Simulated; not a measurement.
SnH5Br: several calculations on one system

## 1. Relaxation

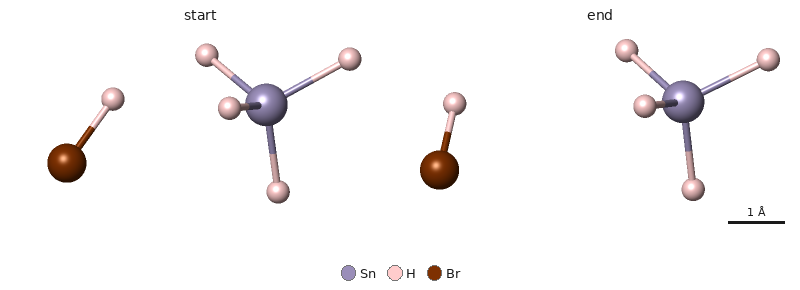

The structure of SnH₅Br before (left) and after (right) a relaxation, at one scale.

Style: ball-and-stick. Shown at a tilt.

The run was meant to prepare an end point of a later path (reaction) calculation, from a guessed geometry; whether the relaxed structure still is that end point isn't judged here.

These are results of an electronic-structure code, RHF/def2-SVP, not measurements. (no spin polarisation; force threshold 0.03 eV/Å; at most 50 steps)

Question: Summarise the run.

Answer: The largest move after the best rigid fit is that of an H atom, 1.11 Å. By element the largest moves are H 1.11 Å, Br 0.52 Å, Sn 0.32 Å. Near-neighbour distances that change, for instance: Br–H 1.489 → 1.409 Å, H–Sn 1.732 → 1.711 Å, H–Sn 1.703 → 1.708 Å. The energy falls by 5.55 kcal/mol in 9 accepted moves (11 points after the start). Largest force component: 1.9 eV/Å at the start, 0.026 eV/Å at the end. The line search rejected the trial steps at points 8, 10 of the run, counted from 0. The forces were under the threshold at step 4 (counted from 0), but the run went on from there.

Limits of the set-up: Hartree-Fock leaves out electron correlation.

## 2. Relaxation

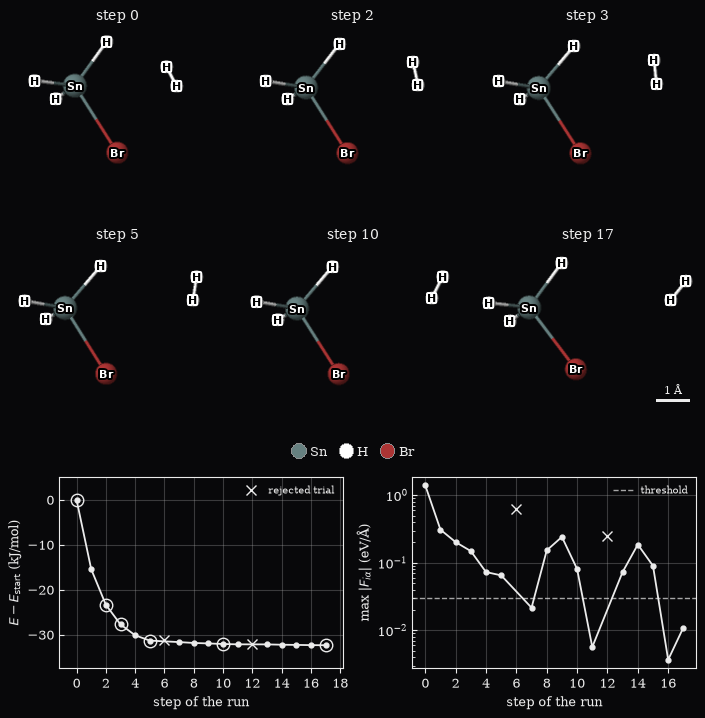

Frames of a relaxation of SnH5Br, marked on the history of the run. Style: ball-and-stick. Shown at a tilt.

The run was meant to prepare an end point of a later path (reaction) calculation, from a guessed geometry; whether the relaxed structure still is that end point isn't judged here.

These are results of RHF/def2-SVP, not measurements. Settings: no spin polarisation; force threshold 0.03 eV/Å; at most 50 steps.

What happens along the run?

Over 15 accepted moves (17 points after the start) the energy falls by 32.3 kJ/mol. Largest force component: 1.4 eV/Å at the start, 0.011 eV/Å at the end. The line search rejected the trial steps at points 6, 12 of the run, counted from 0. The forces were under the threshold at step 7 (counted from 0), but the run went on from there. The atom that moves furthest after the best rigid fit is an H atom (1.58 Å). By element the largest moves are H 1.58 Å, Sn 0.50 Å, Br 0.38 Å. Some distances before and after: Br–Sn 2.570 → 2.517 Å, H–H 0.710 → 0.747 Å, H–Sn 1.692 → 1.700 Å. Among the angles between lasting bonds that change: H–Sn–Br 111.3° → 106.3°. The run took 40 s on 1 thread of Arm Neoverse V1 (shared host), peak memory 0.17 GiB. From step 0 to 2: an H atom moves most (0.39 Å), energy −23.3 kJ/mol. From step 2 to 3: an H atom moves most (0.20 Å), energy −4.37 kJ/mol. From step 3 to 5: an H atom moves most (0.40 Å), energy −3.59 kJ/mol. From step 5 to 10: an H atom moves most (0.35 Å), energy −0.76 kJ/mol. From step 10 to 17: an H atom moves most (0.28 Å), energy −0.27 kJ/mol.

| step | E − E(0), kJ/mol | largest force component, eV/Å | note |
| --- | --- | --- | --- |
| 0 | 0.00 | 1.3974 |  |
| 1 | -15.42 | 0.3096 |  |
| 2 | -23.32 | 0.2026 |  |
| 3 | -27.68 | 0.1493 |  |
| 4 | -30.10 | 0.0730 |  |
| 5 | -31.27 | 0.0652 |  |
| 6 | -31.24 | 0.6243 | rejected |
| 7 | -31.61 | 0.0217 |  |
| 8 | -31.80 | 0.1528 |  |
| 9 | -31.90 | 0.2421 |  |
| 10 | -32.03 | 0.0811 |  |
| 11 | -32.10 | 0.0057 |  |
| 12 | -31.96 | 0.2512 | rejected |
| 13 | -32.11 | 0.0732 |  |
| 14 | -32.19 | 0.1865 |  |
| 15 | -32.23 | 0.0903 |  |
| 16 | -32.28 | 0.0037 |  |
| 17 | -32.30 | 0.0110 |  |

Limits of the set-up: Hartree-Fock leaves out electron correlation.

## 3. Path

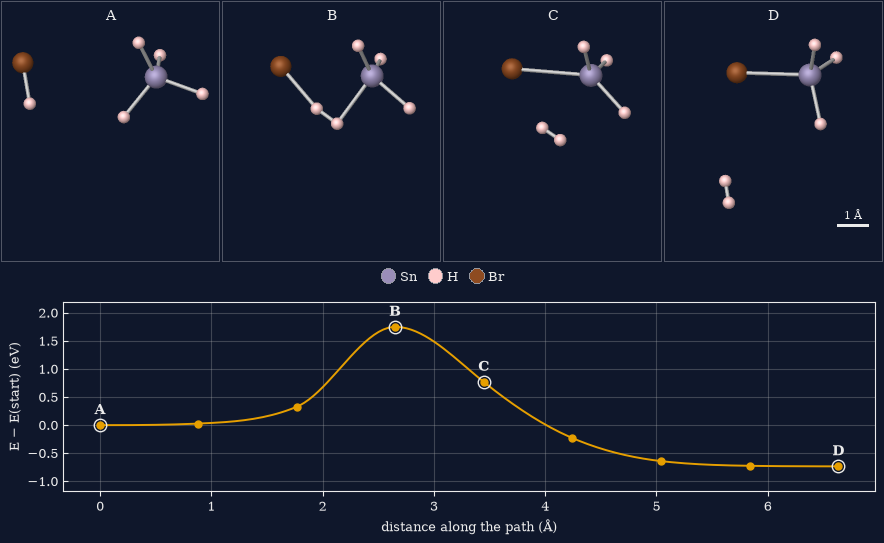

NEB run on SnH5Br, made up at the start of SnH₄ and HBr. Images are numbered from 0 (start) to 8 (end). Frames A to D are images 0, 3, 4, 8. The picture is a ball-and-stick view, seen at a tilt.

Level of theory: RHF/def2-SVP. Set-up: 7 movable images; climbing image; force threshold 0.05 eV/Å; iteration limit 60; starting path through a guess of the saddle point.

### What happens along the path, and what is the barrier?

Forward barrier 1.75 eV, backward barrier 2.48 eV, with image 3 at the top; the reaction energy is −0.73 eV. Breaking: Br–H (1.41 → 3.65 Å), H–Sn (1.71 → 5.03 Å). Forming: H–H (3.28 → 0.75 Å), Br–Sn (4.63 → 2.52 Å). The band is converged.

Limits of the set-up: the start holds two separate molecules, 3.3 Å apart at their closest, whose relative position is a soft coordinate and is computed without a dispersion correction; Hartree-Fock leaves out electron correlation.

The run took 3.6 min on 1 thread of Arm Neoverse V1, with other jobs on the host, peak memory 0.17 GiB.
